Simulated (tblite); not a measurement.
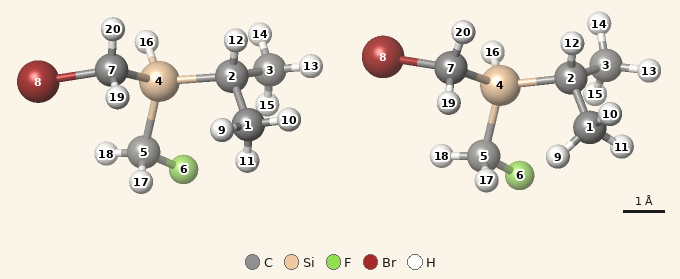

Two geometries of C5H12BrFSi, drawn at one scale. One is the start of a relaxation, the other its converged end. Style: ball-and-stick. Shown at a tilt.

The calculation used GFN2-xTB geometry optimisation, gas phase (tblite 0.8.0). 

Q: Which geometry has the lower energy?

A: The left one is the relaxed one. The atom that moves furthest after the best rigid fit is H9 (1.03 Å). By element the largest moves are H 1.03 Å, Br 0.74 Å, C 0.26 Å, F 0.25 Å, Si 0.11 Å. Some distances before and after: Si4–C5 1.871 → 1.925 Å, C2–Si4 1.860 → 1.911 Å, C1–H10 1.125 → 1.089 Å, C2–H12 1.130 → 1.096 Å. Bond angles that change, for instance: F6–C5–H18 113.8° → 106.3°, Si4–C7–H19 106.8° → 114.2°, Si4–C5–H18 106.3° → 112.5°. Among other motions, groups turn about C1–C2 by about 45°, Si4–C7 by about 20°. The energy falls by 66.0 kJ/mol in 122 geometry steps.

Timing: the GFN2-xTB geometry optimisation behind this (20 atoms in its input) took 1.2 s (wall time) on one thread of Arm Neoverse V1, with a peak memory of 0.18 GiB. The host was shared with other jobs.
